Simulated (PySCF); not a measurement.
# C5H7F: core binding energies at several levels of theory, part 2 of 4

PySCF 2.14.0. Atoms count from 0.

## (5) Core holes by ΔSCF: PBE0, X2C

Job settings and geometry (Å):

```
{"job": {"kind": "xps", "xc": "PBE0"}, "charge": 0, "multiplicity": 1}
F      0.924373    -2.183676    -0.315221
C      0.681361    -0.969529     0.296185
C      1.251332     0.183299    -0.475675
C      0.366420     1.177495    -0.587267
C     -0.943661     0.844805     0.069014
C     -0.817495    -0.661014     0.349526
H      1.137885    -1.034809     1.302605
H      2.281685     0.190648    -0.837801
H      0.564220     2.140956    -1.064435
H     -1.812484     1.097180    -0.560757
H     -1.064816     1.425492     1.001460
H     -1.294740    -0.979701     1.286535
H     -1.273566    -1.236499    -0.471118
```

With the program's defaults for keys left out, this is: delta-SCF UKS PBE0, pcX-2 on the ionised atom, pcseg-1 elsewhere, spin-free X2C.

The program printed:

```text
ground state, core basis on atom 0 (F), 150 functions
  cycle   1  E = -294.35029516  |g| = 5.21e-01
  cycle   2  E = -294.32042038  |g| = 7.20e-01
  cycle   3  E = -294.39924309  |g| = 6.27e-02
  cycle   4  E = -294.39982799  |g| = 3.11e-02
  cycle   5  E = -294.40004746  |g| = 4.00e-03
  cycle   6  E = -294.40004895  |g| = 2.04e-03
  cycle   7  E = -294.40005012  |g| = 4.00e-04
  E(ground) = -294.39997471 Eh
hole in F 1s of atom 0
  cycle   1  E = -268.09777627  |g| = 2.60e+00
  cycle   2  E = -267.98472595  |g| = 2.13e+00
  cycle   3  E = -268.91336962  |g| = 4.54e-01
  cycle   4  E = -268.95408257  |g| = 3.08e-01
  cycle   5  E = -269.00269627  |g| = 5.77e-02
  cycle   6  E = -269.00413954  |g| = 2.36e-02
  cycle   7  E = -269.00441007  |g| = 1.70e-03
  cycle   8  E = -269.00441149  |g| = 6.84e-04
  cycle   9  E = -269.00441188  |g| = 2.45e-04
  E(ion) = -269.00439083 Eh   <S^2> = 0.7557   hole on atom = 1.000   binding energy = 691.049 eV
ground state, core basis on atom 1 (C), 150 functions
  cycle   1  E = -294.35426451  |g| = 9.03e-02
  cycle   2  E = -294.35326837  |g| = 1.05e-01
  cycle   3  E = -294.35502310  |g| = 1.64e-02
  cycle   4  E = -294.35506600  |g| = 4.64e-03
  cycle   5  E = -294.35507067  |g| = 5.94e-04
  cycle   6  E = -294.35507147  |g| = 1.38e-04
  E(ground) = -294.35487145 Eh
hole in C 1s of atom 1
  cycle   1  E = -283.05739164  |g| = 1.52e+00
  cycle   2  E = -282.15330189  |g| = 2.00e+00
  cycle   3  E = -283.54850737  |g| = 3.60e-01
  cycle   4  E = -283.59049348  |g| = 1.81e-01
  cycle   5  E = -283.60645837  |g| = 6.17e-02
  cycle   6  E = -283.60817460  |g| = 1.52e-02
  cycle   7  E = -283.60829469  |g| = 2.86e-03
  cycle   8  E = -283.60830537  |g| = 1.23e-03
  cycle   9  E = -283.60830725  |g| = 6.92e-04
  cycle  10  E = -283.60830831  |g| = 3.44e-04
  E(ion) = -283.60803656 Eh   <S^2> = 0.7651   hole on atom = 1.000   binding energy = 292.436 eV
ground state, core basis on atom 2 (C), 150 functions
  cycle   1  E = -294.35237653  |g| = 6.14e-02
  cycle   2  E = -294.35234163  |g| = 2.61e-02
  cycle   3  E = -294.35238952  |g| = 2.16e-02
  cycle   4  E = -294.35248279  |g| = 3.54e-03
  cycle   5  E = -294.35248540  |g| = 4.50e-04
  E(ground) = -294.35216539 Eh
hole in C 1s of atom 2
  cycle   1  E = -283.12870438  |g| = 1.52e+00
  cycle   2  E = -282.53881930  |g| = 1.78e+00
  cycle   3  E = -283.64223821  |g| = 3.51e-01
  cycle   4  E = -283.68382528  |g| = 1.73e-01
  cycle   5  E = -283.69638194  |g| = 3.48e-02
  cycle   6  E = -283.69695136  |g| = 8.83e-03
  cycle   7  E = -283.69701018  |g| = 4.80e-03
  cycle   8  E = -283.69704738  |g| = 2.46e-03
  cycle   9  E = -283.69706475  |g| = 1.45e-03
  cycle  10  E = -283.69706912  |g| = 6.72e-04
  cycle  11  E = -283.69706975  |g| = 1.54e-04
  E(ion) = -283.69672871 Eh   <S^2> = 0.7802   hole on atom = 1.000   binding energy = 289.949 eV
ground state, core basis on atom 3 (C), 150 functions
  cycle   1  E = -294.35154112  |g| = 6.22e-02
  cycle   2  E = -294.35126760  |g| = 4.10e-02
  cycle   3  E = -294.35140989  |g| = 3.30e-02
  cycle   4  E = -294.35168321  |g| = 1.46e-03
  cycle   5  E = -294.35168361  |g| = 3.17e-04
  E(ground) = -294.35146671 Eh
hole in C 1s of atom 3
  cycle   1  E = -283.11817611  |g| = 1.52e+00
  cycle   2  E = -282.52011143  |g| = 1.78e+00
  cycle   3  E = -283.62616921  |g| = 3.65e-01
  cycle   4  E = -283.67109019  |g| = 1.79e-01
  cycle   5  E = -283.68610222  |g| = 3.36e-02
  cycle   6  E = -283.68672443  |g| = 1.02e-02
  cycle   7  E = -283.68681028  |g| = 5.31e-03
  cycle   8  E = -283.68686856  |g| = 3.07e-03
  cycle   9  E = -283.68690111  |g| = 2.13e-03
  cycle  10  E = -283.68691120  |g| = 7.89e-04
  cycle  11  E = -283.68691200  |g| = 1.96e-04
  E(ion) = -283.68676855 Eh   <S^2> = 0.7885   hole on atom = 1.000   binding energy = 290.201 eV
ground state, core basis on atom 4 (C), 150 functions
  cycle   1  E = -294.35004987  |g| = 5.91e-02
  cycle   2  E = -294.35003968  |g| = 1.77e-02
  cycle   3  E = -294.35004850  |g| = 1.64e-02
  cycle   4  E = -294.35011272  |g| = 2.15e-03
  cycle   5  E = -294.35011345  |g| = 2.17e-04
  E(ground) = -294.34980991 Eh
hole in C 1s of atom 4
  cycle   1  E = -283.11697186  |g| = 1.52e+00
  cycle   2  E = -282.65604242  |g| = 1.68e+00
  cycle   3  E = -283.62848858  |g| = 3.10e-01
  cycle   4  E = -283.65337164  |g| = 1.91e-01
  cycle   5  E = -283.67151992  |g| = 3.18e-02
  cycle   6  E = -283.67197321  |g| = 9.35e-03
  cycle   7  E = -283.67200708  |g| = 3.03e-03
  cycle   8  E = -283.67201293  |g| = 1.46e-03
  cycle   9  E = -283.67201520  |g| = 6.72e-04
  cycle  10  E = -283.67201579  |g| = 1.68e-04
  E(ion) = -283.67179574 Eh   <S^2> = 0.7632   hole on atom = 1.000   binding energy = 290.564 eV
ground state, core basis on atom 5 (C), 150 functions
  cycle   1  E = -294.35108694  |g| = 5.94e-02
  cycle   2  E = -294.35106030  |g| = 2.05e-02
  cycle   3  E = -294.35105677  |g| = 2.08e-02
  cycle   4  E = -294.35115537  |g| = 3.80e-03
  cycle   5  E = -294.35115900  |g| = 2.78e-04
  E(ground) = -294.35083500 Eh
hole in C 1s of atom 5
  cycle   1  E = -283.12546213  |g| = 1.52e+00
  cycle   2  E = -282.69212050  |g| = 1.67e+00
  cycle   3  E = -283.64759529  |g| = 2.83e-01
  cycle   4  E = -283.67390878  |g| = 1.28e-01
  cycle   5  E = -283.67889226  |g| = 2.93e-02
  cycle   6  E = -283.67920537  |g| = 5.63e-03
  cycle   7  E = -283.67922267  |g| = 2.80e-03
  cycle   8  E = -283.67922795  |g| = 1.59e-03
  cycle   9  E = -283.67922979  |g| = 7.38e-04
  cycle  10  E = -283.67923059  |g| = 1.06e-04
  E(ion) = -283.67887072 Eh   <S^2> = 0.7633   hole on atom = 1.000   binding energy = 290.399 eV
```

Wall time 40 s (1 thread of Arm Neoverse V2, shared host); peak memory 0.59 GiB.

Binding energies by hole, beside the orbital energy of the ground state; the difference holds orbital relaxation and, for a density functional, its self-interaction error:

```tsv
hole	stands for	environment	ΔSCF (eV)	−ε (eV)	⟨S²⟩
F1s on F0	F0	fluorine on an sp3 carbon	691.05	673.9	0.756
C1s on C1	C1	allylic sp3 CH bonded to F	292.44	280.5	0.765
C1s on C2	C2	alkene CH	289.95	278.4	0.780
C1s on C3	C3	alkene CH	290.20	278.7	0.788
C1s on C4	C4	allylic sp3 CH2	290.56	278.7	0.763
C1s on C5	C5	sp3 CH2 in a ring	290.40	278.5	0.763
```

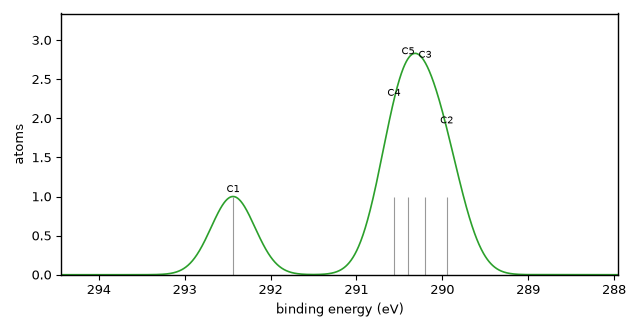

The C1s photoelectron lines, weighted by the number of atoms. Lines are broadened to a width of 0.60 eV (Gaussian).

## (6) Core-electron binding energies: PBE, X2C

Settings changed since step 5:

```diff
@@ -1,2 +1,2 @@
-{"job": {"kind": "xps", "xc": "PBE0"}, "charge": 0, "multiplicity": 1}
+{"job": {"kind": "xps", "xc": "PBE"}, "charge": 0, "multiplicity": 1}
 F      0.924373    -2.183676    -0.315221
```

Level: delta-SCF UKS PBE, pcX-2 on the ionised atom, pcseg-1 elsewhere, spin-free X2C.

The program printed:

```text
ground state, core basis on atom 0 (F), 150 functions
  cycle   1  E = -294.30018668  |g| = 6.06e-01
  cycle   2  E = -294.18087562  |g| = 1.04e+00
  cycle   3  E = -294.37415563  |g| = 1.12e-01
  cycle   4  E = -294.37608787  |g| = 5.09e-02
  cycle   5  E = -294.37662363  |g| = 6.21e-03
  cycle   6  E = -294.37662789  |g| = 4.01e-03
  cycle   7  E = -294.37663069  |g| = 1.28e-03
  cycle   8  E = -294.37663186  |g| = 3.77e-04
  E(ground) = -294.37654442 Eh
hole in F 1s of atom 0
  cycle   1  E = -268.08027213  |g| = 2.61e+00
  cycle   2  E = -267.06461820  |g| = 2.66e+00
  cycle   3  E = -268.58634279  |g| = 8.82e-01
  cycle   4  E = -268.81989375  |g| = 5.62e-01
  cycle   5  E = -268.96238680  |g| = 2.26e-01
  cycle   6  E = -268.98650399  |g| = 8.51e-02
  cycle   7  E = -268.99011244  |g| = 6.50e-03
  cycle   8  E = -268.99013044  |g| = 2.85e-03
  cycle   9  E = -268.99013390  |g| = 8.10e-04
  cycle  10  E = -268.99013497  |g| = 1.83e-04
  E(ion) = -268.99011499 Eh   <S^2> = 0.7547   hole on atom = 1.000   binding energy = 690.800 eV
ground state, core basis on atom 1 (C), 150 functions
  cycle   1  E = -294.33060129  |g| = 9.85e-02
  cycle   2  E = -294.32818779  |g| = 1.37e-01
  cycle   3  E = -294.33118329  |g| = 3.30e-02
  cycle   4  E = -294.33131703  |g| = 1.55e-02
  cycle   5  E = -294.33138172  |g| = 2.06e-03
  cycle   6  E = -294.33138221  |g| = 3.17e-04
  E(ground) = -294.33112612 Eh
hole in C 1s of atom 1
  cycle   1  E = -283.05026894  |g| = 1.53e+00
  cycle   2  E = -280.45046577  |g| = 2.75e+00
  cycle   3  E = -283.34725401  |g| = 7.48e-01
  cycle   4  E = -283.47387113  |g| = 5.78e-01
  cycle   5  E = -283.59608443  |g| = 1.27e-01
  cycle   6  E = -283.59883256  |g| = 9.11e-02
  cycle   7  E = -283.60299465  |g| = 2.12e-02
  cycle   8  E = -283.60320309  |g| = 5.68e-03
  cycle   9  E = -283.60321821  |g| = 7.20e-04
  cycle  10  E = -283.60321870  |g| = 3.50e-04
  E(ion) = -283.60286116 Eh   <S^2> = 0.7619   hole on atom = 1.000   binding energy = 291.931 eV
ground state, core basis on atom 2 (C), 150 functions
  cycle   1  E = -294.32879524  |g| = 7.70e-02
  cycle   2  E = -294.32840961  |g| = 5.18e-02
  cycle   3  E = -294.32841357  |g| = 5.02e-02
  cycle   4  E = -294.32890195  |g| = 1.48e-02
  cycle   5  E = -294.32895997  |g| = 1.94e-03
  cycle   6  E = -294.32895990  |g| = 4.78e-04
  E(ground) = -294.32856339 Eh
hole in C 1s of atom 2
  cycle   1  E = -283.11948403  |g| = 1.53e+00
  cycle   2  E = -281.75305755  |g| = 2.25e+00
  cycle   3  E = -283.58731308  |g| = 4.69e-01
  cycle   4  E = -283.64325343  |g| = 3.31e-01
  cycle   5  E = -283.68490175  |g| = 8.78e-02
  cycle   6  E = -283.68782037  |g| = 2.55e-02
  cycle   7  E = -283.68811630  |g| = 5.66e-03
  cycle   8  E = -283.68813146  |g| = 2.69e-03
  cycle   9  E = -283.68813461  |g| = 1.24e-03
  cycle  10  E = -283.68813591  |g| = 4.97e-04
  E(ion) = -283.68770533 Eh   <S^2> = 0.7700   hole on atom = 1.000   binding energy = 289.552 eV
ground state, core basis on atom 3 (C), 150 functions
  cycle   1  E = -294.32800788  |g| = 7.68e-02
  cycle   2  E = -294.32692609  |g| = 6.98e-02
  cycle   3  E = -294.32696250  |g| = 6.78e-02
  cycle   4  E = -294.32819022  |g| = 6.25e-03
  cycle   5  E = -294.32819797  |g| = 8.83e-04
  cycle   6  E = -294.32819914  |g| = 3.37e-04
  E(ground) = -294.32793035 Eh
hole in C 1s of atom 3
  cycle   1  E = -283.10958702  |g| = 1.53e+00
  cycle   2  E = -281.15241862  |g| = 2.49e+00
  cycle   3  E = -283.49272103  |g| = 6.76e-01
  cycle   4  E = -283.60141843  |g| = 4.65e-01
  cycle   5  E = -283.66377828  |g| = 1.73e-01
  cycle   6  E = -283.67686142  |g| = 4.81e-02
  cycle   7  E = -283.67804342  |g| = 1.15e-02
  cycle   8  E = -283.67808939  |g| = 6.42e-03
  cycle   9  E = -283.67811157  |g| = 1.16e-03
  cycle  10  E = -283.67811330  |g| = 7.28e-04
  cycle  11  E = -283.67811404  |g| = 3.61e-04
  E(ion) = -283.67794164 Eh   <S^2> = 0.7737   hole on atom = 1.000   binding energy = 289.801 eV
ground state, core basis on atom 4 (C), 150 functions
  cycle   1  E = -294.32663043  |g| = 7.31e-02
  cycle   2  E = -294.32653364  |g| = 2.61e-02
  cycle   3  E = -294.32644717  |g| = 3.22e-02
  cycle   4  E = -294.32669006  |g| = 4.98e-03
  cycle   5  E = -294.32669650  |g| = 7.15e-04
  cycle   6  E = -294.32669603  |g| = 2.97e-04
  E(ground) = -294.32631661 Eh
hole in C 1s of atom 4
  cycle   1  E = -283.10674060  |g| = 1.53e+00
  cycle   2  E = -281.90513152  |g| = 2.17e+00
  cycle   3  E = -283.54062622  |g| = 4.98e-01
  cycle   4  E = -283.53980329  |g| = 4.80e-01
  cycle   5  E = -283.66052920  |g| = 7.54e-02
  cycle   6  E = -283.66259550  |g| = 3.83e-02
  cycle   7  E = -283.66310501  |g| = 8.29e-03
  cycle   8  E = -283.66312856  |g| = 3.05e-03
  cycle   9  E = -283.66313257  |g| = 4.75e-04
  E(ion) = -283.66287043 Eh   <S^2> = 0.7606   hole on atom = 1.000   binding energy = 290.167 eV
ground state, core basis on atom 5 (C), 150 functions
  cycle   1  E = -294.32754847  |g| = 7.35e-02
  cycle   2  E = -294.32739226  |g| = 3.20e-02
  cycle   3  E = -294.32717517  |g| = 4.33e-02
  cycle   4  E = -294.32759739  |g| = 1.11e-02
  cycle   5  E = -294.32763078  |g| = 1.11e-03
  cycle   6  E = -294.32763110  |g| = 4.21e-04
  E(ground) = -294.32721516 Eh
hole in C 1s of atom 5
  cycle   1  E = -283.11520566  |g| = 1.53e+00
  cycle   2  E = -282.00531181  |g| = 2.14e+00
  cycle   3  E = -283.60418704  |g| = 4.10e-01
  cycle   4  E = -283.63909544  |g| = 3.09e-01
  cycle   5  E = -283.66890733  |g| = 6.34e-02
  cycle   6  E = -283.67035728  |g| = 1.73e-02
  cycle   7  E = -283.67049087  |g| = 7.59e-03
  cycle   8  E = -283.67051476  |g| = 3.70e-03
  cycle   9  E = -283.67052137  |g| = 4.96e-04
  E(ion) = -283.67005524 Eh   <S^2> = 0.7607   hole on atom = 1.000   binding energy = 289.996 eV
```

Wall time 23 s (1 thread of Arm Neoverse V2, shared host); peak memory 0.55 GiB.

Binding energies by hole, beside the orbital energy of the ground state; the difference holds orbital relaxation and, for a density functional, its self-interaction error:

```tsv
hole	stands for	environment	ΔSCF (eV)	−ε (eV)	⟨S²⟩
F1s on F0	F0	fluorine on an sp3 carbon	690.80	659.9	0.755
C1s on C1	C1	allylic sp3 CH bonded to F	291.93	271.1	0.762
C1s on C2	C2	alkene CH	289.55	269.1	0.770
C1s on C3	C3	alkene CH	289.80	269.4	0.774
C1s on C4	C4	allylic sp3 CH2	290.17	269.4	0.761
C1s on C5	C5	sp3 CH2 in a ring	290.00	269.2	0.761
```

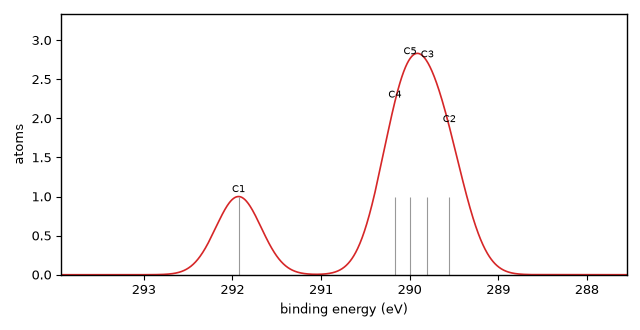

The C1s photoelectron lines, weighted by the number of atoms. Lines are broadened to a width of 0.60 eV (Gaussian).

[end of part 2 of 4]
